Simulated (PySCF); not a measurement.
**Single-point calculation, with input and output: GeH₃ (charge −1)**

GeH₃, charge −1, computed with MP2/STO-3G, UHF (PySCF 2.14.0).

A bond length was changed on purpose from its optimised value.

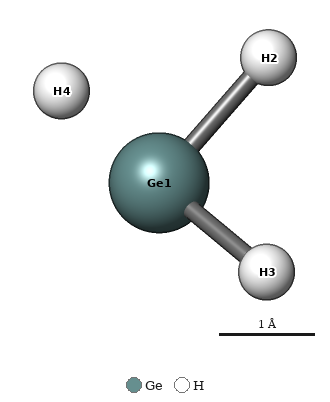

Figure 1. The input geometry (ball-and-stick view, seen at a tilt; atoms are numbered from 1 in the order of the input). Sticks mark near contacts. Bond lengths as drawn: Ge–H 1.75 Å.

**Input file (calc.py)**
```python
from pyscf import gto, scf, mp

mol = gto.Mole()
mol.atom = '''
Ge     1.766713    -1.923796    -0.922929
H      2.647552    -1.112631     2.159800
H     -0.897386    -3.465113     0.294659
H     -0.875132     2.288950    -1.227245
'''
mol.unit = 'bohr'
mol.verbose = 3
mol.charge = -1
mol.spin = 0
mol.max_memory = 1860
mol.basis = 'sto-3g'
mol.build()

calc0 = scf.UHF(mol)
calc0.conv_tol = 1e-10
calc0.kernel()
if not calc0.converged:
    calc0 = calc0.newton().run(calc0.mo_coeff, calc0.mo_occ)
for _ in range(3):
    mo, _, stable, _ = calc0.stability(return_status=True)
    if stable:
        break
    calc0.kernel(calc0.make_rdm1(mo, calc0.mo_occ))

pt = mp.MP2(calc0, frozen=9).run()
etot = pt.e_tot
print('Final energy', etot)
```

Hardware: 1 thread of Arm Neoverse V2, 24 GiB of memory available, shared host.

Command:
```bash
OMP_NUM_THREADS=1 python calc.py
```

**Output**
```
converged SCF energy = -2053.09256582361  <S^2> = 1.2492052e-10  2S+1 = 1
<class 'pyscf.scf.uhf.UHF'> wavefunction has an internal instability
converged SCF energy = -2053.12305438403  <S^2> = 0.71776874  2S+1 = 1.9675048
<class 'pyscf.scf.uhf.UHF'> wavefunction is stable in the internal stability analysis
E(UMP2) = -2053.15643004368  E_corr = -0.0333756596464047
E(SCS-UMP2) = -2053.16261804823  E_corr = -0.039563664203238
Final energy -2053.1564300436767
```

**Summary**

| quantity | value |
| --- | --- |
| outcome | converged |
| total energy | −2053.156430 hartree |
| SCF energy | −2053.123054 hartree |
| correlation energy | −0.033376 hartree |
| basis functions | 21 |
| ⟨S²⟩ | 0.718 |
| HOMO of the SCF reference | 3.14 eV |
| LUMO of the SCF reference | 14.26 eV |
| wall time | 0.64 s |
| peak memory | 0.12 GiB |

The record of the run, not the program, notes: dipole of an ion depends on the origin; spin contamination. ⟨S²⟩ is 0.72 against 0.00 for a pure state: the solution is spin-contaminated.
